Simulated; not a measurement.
# Li2As5: from a guess to a relaxed structure, part 4 of 4

Aim: relax a trial structure of Li2As5 and see where it ends.

DFT PBE, scalar-relativistic, plane waves, PAW. The steps go on from the part before.

## Step 5: Relaxing again on a mesh for the new cell

input.yaml reads:

```yaml
crystal:
  lattice:
    - [8.2608201743, 0.0, 0.0]
    - [-4.1304100871, 7.154080127, 0.0]
    - [0.0, 0.0, 9.600426956]
  atoms:
    - { symbol: Li, position: [0.0, 0.0, 0.6444323398] }
    - { symbol: Li, position: [0.0, 0.0, 0.3555676602] }
    - { symbol: As, position: [0.3333333333, 0.6666666667, 0.5] }
    - { symbol: As, position: [0.6666666667, 0.3333333333, 0.5] }
    - { symbol: As, position: [0.5, 0.0, 0.5] }
    - { symbol: As, position: [0.0, 0.5, 0.5] }
    - { symbol: As, position: [0.5, 0.5, 0.5] }
basis:
  ecutwfc: 420
kpoints:
  mp_grid: { grid: [6, 6, 4] }
hamiltonian:
  xc: pbe
scf:
  occupations: { method: gaussian, width: 0.1 }
output:
  forces: true
  stress: true
  eigenvalues: true
  write_density: true
  write_potential: true
  elf: true
  volumetric_format: npy
relax:
  adjacent_minimum: "off"
  f_tol: 0.01
  max_steps: 80
  cell: { stress_tol: 0.05 }
```

On the command line:

```sh
$ dft run input.yaml --threads 1 --pin off --max-ram 2048MiB --backend cpu --events-out ev --progress --plain --runs-dir out
```

What it wrote, cut to the lines that bear on the results:

```text
Warning: RAYON_NUM_THREADS=1 ignored (pool sized by the plan → 1); use --threads N
[...]
Pseudopotentials: kind: paw
Pseudopotential: Li, paw, valence charge 3, recommended cutoff 420 eV (normal), Li.paw
Pseudopotential: As, paw, valence charge 15, recommended cutoff 420 eV (normal), As.paw
Functional definition: PBE
[...]
Crystal: 7 atoms, lattice volume = 567.371 Å³
Basis set: ecut = 420 eV, 11055 PW (Γ), exchange–correlation on 120×120×144 points (8 copies of the dense FFT grid, shifted against one another)
[...]
WARN: The output density's exchange-correlation potential varies sharply where the density is thin. Do not read a vacuum level from v_tot or v_xc, or from such a field of the output density. On a cell that repeats whose density bears no net charge and no dipole along the vacuum's axis use [...]
  cell:  # Å, volume = 567.3715 Å³
    - [8.260820174277603, -2.8867834186229e-11, 0.0]
    - [-4.130410087113801, 7.154080127033831, 0.0]
    - [0.0, 0.0, 9.600426956]
  atoms:
    - { symbol: Li, position: [0.0, 0.0, 0.6444323398] }
    - { symbol: Li, position: [0.0, 0.0, 0.3555676602] }
    - { symbol: As, position: [0.33333333333333326, 0.6666666666666666, 0.49999999999999994] }
    - { symbol: As, position: [0.6666666666666666, 0.33333333333333326, 0.49999999999999994] }
    - { symbol: As, position: [0.49999999999999994, 4.0389678347315804e-28, 0.49999999999999994] }
    - { symbol: As, position: [0.0, 0.49999999999999994, 0.49999999999999994] }
    - { symbol: As, position: [0.5, 0.49999999999999994, 0.49999999999999994] }
```

Run time: 34 s. Hardware: 1 thread of AMD EPYC 9R45 (Zen 5), shared host; peak memory 0.94 GiB.

The steps of the relaxation:

| step | energy from step 1 (eV/cell) | largest force component (eV/Å) | pressure (GPa) | volume (Å³) |
| --- | --- | --- | --- | --- |
| 1 | 0.0000 | 0.0100 | 0.02 | 567.37 |
| 2 | 0.0000 | 0.0100 | 0.02 | 567.37 |

Step 1 is the start. Step 2 repeats the geometry before it on a plane-wave basis chosen anew for that cell, so its energy need not be comparable with the rows above.

|  | before | after | change |
| --- | --- | --- | --- |
| a (Å) | 8.261 | 8.261 | 0.0 % |
| b (Å) | 8.261 | 8.261 | 0.0 % |
| c (Å) | 9.600 | 9.600 | 0.0 % |
| volume (Å³/atom) | 81.05 | 81.05 | 0.0 % |
| shortest distance (Å) | 2.385 | 2.385 | 0.0 % |
| space group (0.01 Å) | P6/mmm | P6/mmm | same |

The run keeps the 24 symmetry operations of the start, so it could not have lowered the symmetry.

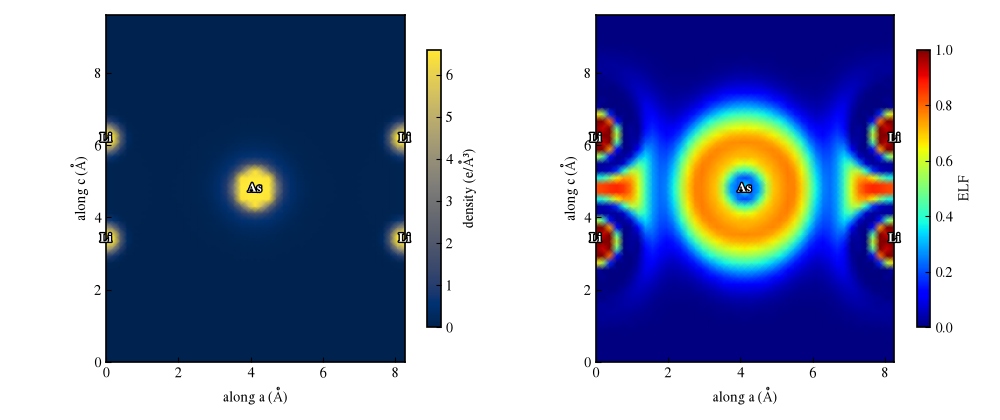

Density (left) and ELF (right) in a lattice plane of the grid's cell (edges 8.26 and 9.60 Å, at 0.000 of the third edge), which holds Li and As. Only atoms in the plane are labelled; the density scale stops at 6.59 e/Å³. Both are smooth fields of the valence electrons: close to the nuclei they are not physical.

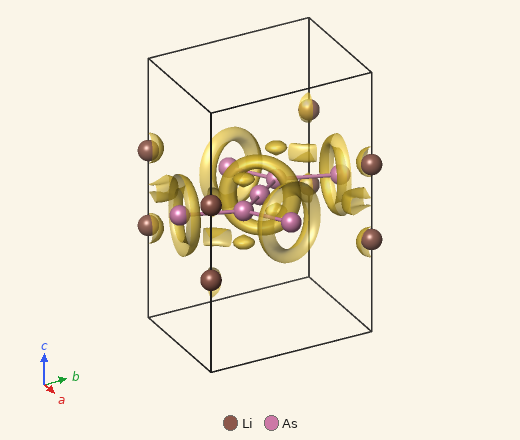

Surface of ELF = 0.72, drawn in one cell.

Maxima of ELF outside the ion cores: 0.87 between the atoms, 1.4 Å from Li; 0.78 beside As, off the lines to its neighbours, 1.3 Å from As.

## Step 6: Changing settings: xc_grid 2, occupations.method fermi_dirac, occupations.width 0.05, accuracy low, ecutwfc left out

input.yaml: that of step 5 with these lines changed.

```diff
@@ -14,3 +14,3 @@
 basis:
-  ecutwfc: 420
+  xc_grid: 2
 kpoints:
@@ -20,15 +20,7 @@
 scf:
-  occupations: { method: gaussian, width: 0.1 }
+  occupations: { method: fermi_dirac, width: 0.05 }
 output:
   forces: true
+  eigenvalues: true
   stress: true
-  eigenvalues: true
-  write_density: true
-  write_potential: true
-  elf: true
-  volumetric_format: npy
-relax:
-  adjacent_minimum: "off"
-  f_tol: 0.01
-  max_steps: 80
-  cell: { stress_tol: 0.05 }
+accuracy: low
```

On the command line:

```sh
$ dft run input.yaml --threads 1 --pin off --max-ram 2048MiB --backend cpu --events-out ev --progress --plain --runs-dir out
```

What it wrote, cut to the lines that bear on the results:

```text
Warning: RAYON_NUM_THREADS=1 ignored (pool sized by the plan → 1); use --threads N
[...]
[... 4 set-up lines as earlier in the session ...]
[...]
Crystal: 7 atoms, lattice volume = 567.371 Å³
[...]
  atom   4  As     0.00000000    -0.00000000     0.00000000
  atom   5  As    -0.00000000    -0.00000000     0.00000000
  atom   6  As    -0.00000000     0.00000000     0.00000000
  atom   7  As     0.00000000    -0.00000000     0.00000000
[...]
--- Stress (GPa, compression-positive) ---
        0.009632       0.000000       0.000000
        0.000000       0.009632       0.000000
        0.000000       0.000000       0.048420
  P = ⅓ Tr σ = 0.0226 GPa (0.226 kbar)
--- Band table (eV; the first three rows and the last of 21) ---
[...]
```

It took 12 s on 1 thread of AMD EPYC 9R45 (Zen 5), shared host; peak memory 0.89 GiB.

| run | ending | energy change | pressure (GPa) | gap (eV) | force (eV/Å) | cycles | time |
| --- | --- | --- | --- | --- | --- | --- | --- |
| step 5 | converged | 0 | 0.0 | 0.00 | 0.01 | - | 34 s |
| variant | converged | -0.3 meV/atom (σ→0) | 0.0 | 0.00 | 0.01 | 7 | 12 s |

Changing the smearing leaves the energy as it was (-0.3 meV/atom).

## Step 7: Summary of results

What follows sums up all 4 parts. Changes of volume or cell count from the first structure of part 1.

```
                              quantity                                                                       value
symmetry at the end (tolerance 0.05 Å)                                                space group P6/mmm (No. 191)
                     conventional cell  a = 8.261 Å, b = 8.261 Å, c = 9.600 Å, α = 90.00°, β = 90.00°, γ = 120.00°
                                volume                                                               81.05 Å³/atom
              energy over the elements                                                               +0.83 eV/atom
                       gap on the mesh                                                                none (metal)
```

What this shows: The space group P6/mmm (No. 191) is kept, and the volume per atom grows by 262.2 % from the first guess. With a positive formation energy it can't be a ground state. No finished test with a distortion of lower symmetry is shown, so the end may be a saddle point. The cell holds empty space of several Å, a single layer or slab in vacuum, so volume, pressure and the long edge depend on that space.
